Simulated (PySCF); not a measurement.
# NMR shielding calculation of C₅H₁₂P (charge +1)

- system: C₅H₁₂P, charge +1
- method: common gauge origin PW91/def2-SVP NMR shielding, non-relativistic, gas phase (PySCF 2.14.0)

Some settings of this run were made unusual or wrong on purpose. The geometry comes from this level: GFN2-xTB. Figures and captions count atoms from 1; the log counts them from 0 in places.

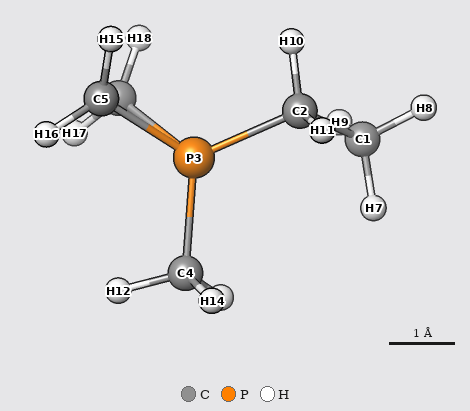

**Figure 1.** The structure (ball-and-stick view, seen on its broad side; atoms are numbered from 1 in the order of the input).

Input
```
{"job": {"kind": "nmr", "xc": "PW91", "basis": "def2-SVP", "pop": false, "gauge": [10, 10, 10], "scf": {"max_cycle": 78}}, "charge": 1, "multiplicity": 1}
C      2.093660    -1.026722    -0.010411
C      1.145310    -0.284991     0.927335
P     -0.436100     0.099784     0.096764
C     -1.400671    -1.278769    -0.574313
C     -1.330246     1.580016     0.583581
C     -0.574233     1.672257    -0.758940
H      1.694103    -1.998307    -0.291473
H      3.042874    -1.190352     0.493499
H      2.283266    -0.451122    -0.914176
H      1.571523     0.669239     1.249069
H      0.926319    -0.884680     1.815497
H     -2.340989    -0.892942    -0.966452
H     -0.842904    -1.763446    -1.375849
H     -1.603523    -2.004210     0.213925
H     -0.946229     2.166723     1.407570
H     -2.411365     1.557796     0.543441
H     -1.171569     1.715911    -1.660061
H      0.292013     2.320131    -0.790663
```

The first line tells a small driver script what to run in PySCF; the rest is the geometry in Å.

Run as:
```bash
OMP_NUM_THREADS=1 python <driver script> task.json out
```

What the program printed
```
final grid: 132432 points
cycle   1  E = -538.3913791089  dE =  6.240e-01  |g| = 5.763e-01  |ddm| = 4.219e+00
cycle   2  E = -538.2532645842  dE =  1.381e-01  |g| = 9.042e-01  |ddm| = 1.692e+00
cycle   3  E = -538.4804034803  dE = -2.271e-01  |g| = 1.013e-01  |ddm| = 1.144e+00
cycle   4  E = -538.4829457871  dE = -2.542e-03  |g| = 4.449e-02  |ddm| = 1.790e-01
cycle   5  E = -538.4834853748  dE = -5.396e-04  |g| = 8.627e-03  |ddm| = 5.489e-02
cycle   6  E = -538.4835033044  dE = -1.793e-05  |g| = 3.212e-03  |ddm| = 1.311e-02
cycle   7  E = -538.4835061620  dE = -2.858e-06  |g| = 4.731e-04  |ddm| = 4.054e-03
cycle   8  E = -538.4835062128  dE = -5.080e-08  |g| = 2.035e-04  |ddm| = 7.495e-04
cycle   9  E = -538.4835062235  dE = -1.069e-08  |g| = 4.948e-05  |ddm| = 2.627e-04
cycle  10  E = -538.4835062242  dE = -6.963e-10  |g| = 7.871e-06  |ddm| = 7.792e-05
converged SCF energy = -538.4835062242

GIAO shielding tensors (ppm)
atom      isotropic    diamagn.    paramagn.     s11        s22        s33       span
  0 C      254.090     402.235    -148.146     11.090    278.815    472.364    461.274
  1 C      544.746    1052.763    -508.017    112.914    680.510    840.814    727.900
  2 P      549.206    1047.672    -498.466    411.004    502.936    733.678    322.673
  3 C     -293.893    -593.335     299.443   -572.001   -549.332    239.654    811.655
  4 C      386.822     701.080    -314.258   -114.486    453.370    821.581    936.067
  5 C      282.711     455.191    -172.480   -178.797    296.070    730.859    909.657
  6 H     -227.383    -860.511     633.128   -519.298   -366.250    203.400    722.698
  7 H      250.908     732.434    -481.525   -133.596    357.179    529.142    662.738
  8 H       69.901      84.850     -14.949   -267.547     62.329    414.922    682.469
  9 H      619.666    1583.513    -963.847     68.757    878.028    912.212    843.454
 10 H      229.755     458.054    -228.299   -239.224    298.274    630.214    869.438
 11 H     -461.656   -1161.710     700.054   -791.968   -709.330    116.330    908.298
 12 H     -398.898    -983.250     584.352   -728.822   -623.864    155.992    884.814
 13 H     -272.027    -603.092     331.065   -629.539   -432.749    246.208    875.747
 14 H      504.014    1323.188    -819.174    -35.989    701.839    846.192    882.181
 15 H     -158.749    -570.958     412.209   -578.283   -255.783    357.819    936.102
 16 H     -268.521    -866.083     597.561   -659.493   -421.000    274.929    934.422
 17 H      396.329    1038.527    -642.197   -121.639    541.655    768.973    890.612
```

Outcome

| quantity | value |
| --- | --- |
| outcome | converged |
| total energy | −538.483506 hartree |
| HOMO | −12.24 eV |
| LUMO | −5.35 eV |
| isotropic shielding, C | −293.9 to 544.7 ppm |
| isotropic shielding, P | 549.2 ppm |
| isotropic shielding, H | −461.7 to 619.7 ppm |
| hardware | 1 CPU thread, shared host |
| wall time | 16 s |
| peak memory | 0.5 GiB |

Some settings of this run were drawn to be unusual or wrong; see gauge = [10, 10, 10]. It converged; results that depend on the unusual settings are not reference values.

Hardware: one thread of Arm Neoverse V1. The machine was shared with other jobs.
